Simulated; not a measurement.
```xyz
10

Ge   -0.1137   -0.1297   -0.0701
F    -0.3438   -0.2500    1.6539
O     1.6093   -0.1954   -0.4226
H     1.8952   -1.1086   -0.5533
H    -0.7516    1.1410   -0.5980
O    -0.8022   -1.6288   -0.6895
H    -1.3335   -2.0878   -0.0286
S     1.6183    2.5584    1.5508
H     2.3147    1.6153    0.8770
H     1.1231    1.6405    2.4082
```

All numbers below come from RKS PBE0/def2-SVP.

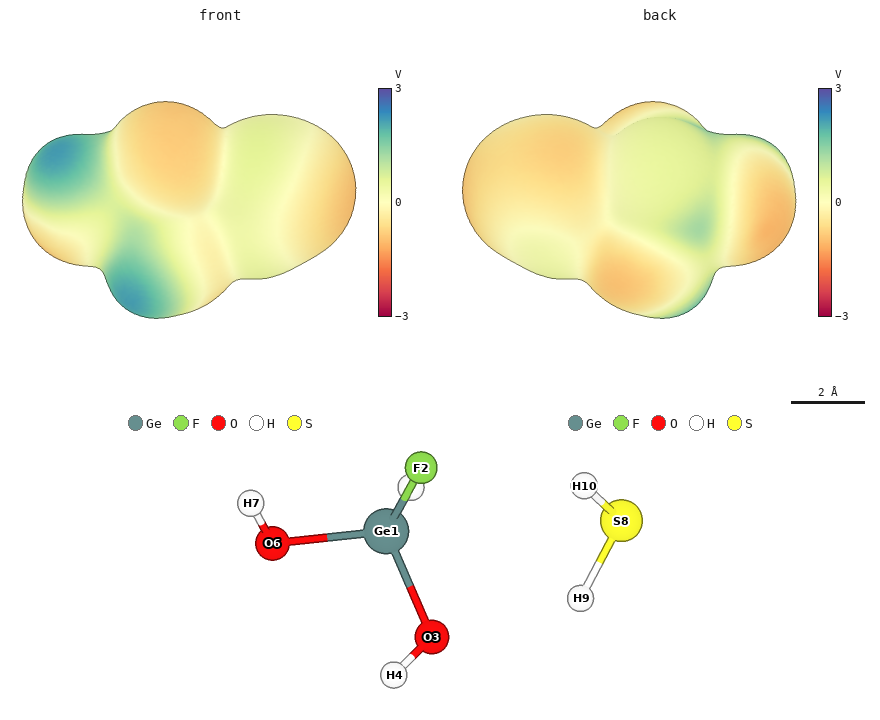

FGeH₃O₂···H₂S. The molecular electrostatic potential painted on the density surface at 0.001 e/bohr³, seen from the front and from behind; red is negative and blue positive. The bare structure is drawn below in the same view.

> Describe the electrostatic potential map.

The most negative region (about −1.0 V) lies over O6, the most positive (about +2.1 V) over H4 and H7. O6 is a likely acceptor of a hydrogen bond.

The PBE0/def2-SVP relaxation behind this (10 atoms in its input) needed 20 s of wall time on 4 threads of Arm Neoverse V1, with a peak memory of 0.3 GiB. The host was shared with other jobs. The program was a development build.
